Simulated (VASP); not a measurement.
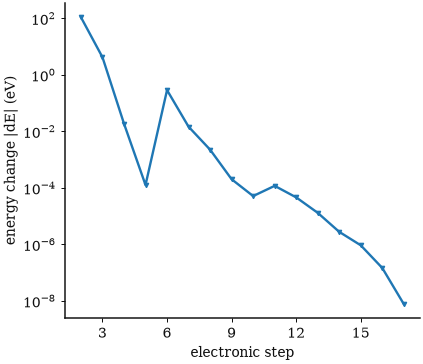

The plot shows the electronic steps of a calculation: energy change |dE|.

CdSe (2 atoms in the cell), run with VASP.

INCAR
```
ENCUT = 520.000000
SIGMA = 0.020000
EDIFF = 1.00e-07
PREC = Accurate
IBRION = -1
ISIF = 2
ISMEAR = -1
NBANDS = 16
NSW = 0
LASPH = .TRUE.
LCHARG = .FALSE.
LWAVE = .FALSE.
LREAL = .FALSE.
GGA = AM
ISPIN = 2
MAGMOM = 0.5 0.5
NELM = 62
```

KPOINTS
```
KPOINTS created by Atomic Simulation Environment
0
Gamma
8 8 8
0 0 0
```

POSCAR
```
Cd Se
 1.0000000000000000
     0.0000000000000000    3.0984587751000001    3.0984587751000001
     3.0984587751000001    0.0000000000000000    3.0984587751000001
     3.0984587751000001    3.0984587751000001    0.0000000000000000
 Cd  Se
   1   1
Cartesian
  0.0000000000000000  0.0000000000000000  0.0000000000000000
  1.5492293875500001  1.5492293875500001  1.5492293875500001
```

### Did the calculation converge?

Converged, in 17 steps. The energy change falls unevenly and jumps up by a factor of two or more twice on the way down, most sharply at step 6 (by about 3 orders of magnitude). The jump at step 6 comes where the charge density, held fixed for the first 5 steps, starts to be updated.

Cost: the VASP run behind this (2 atoms in its input) needed 55 s of wall time on one MPI rank of Intel Xeon Platinum 8488C. Command: `mpirun -np 1 vasp_std`. The host was shared, so the time is rough.
